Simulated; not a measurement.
# Atomic motion in the optical modes of WTeSe

A single layer of WTeSe with a hexagonal cell, 3.5 Å from its lowest to its highest nuclei; a = 3.381 Å in the plane. The arrows show how the atoms move in three of the vibrations at the zone centre; half a period later all arrows turn round. Modes computed with PBEsol by linear response (a plane-wave cutoff of 420 eV and 9 × 9 × 1 k-points).

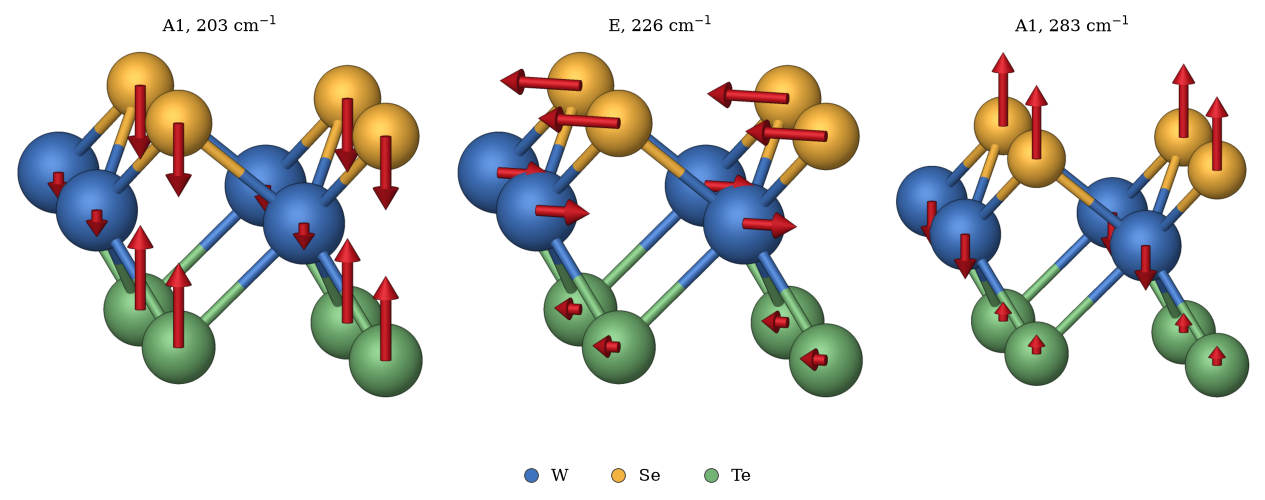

The A1 mode at 203 cm⁻¹: Te has 62 % of the kinetic energy. The E mode at 226 cm⁻¹ is twofold, so the motion can also point elsewhere; in it W has 46 % of the kinetic energy. The A1 mode at 283 cm⁻¹: Se has 51 % of the kinetic energy.

Cost of the run (DFPT phonons, PBEsol, TeWSe, 3 atoms, k-mesh 9×9×1, cutoff 420 eV): 46 s of wall time on 4 threads of Arm Neoverse V1, shared host.
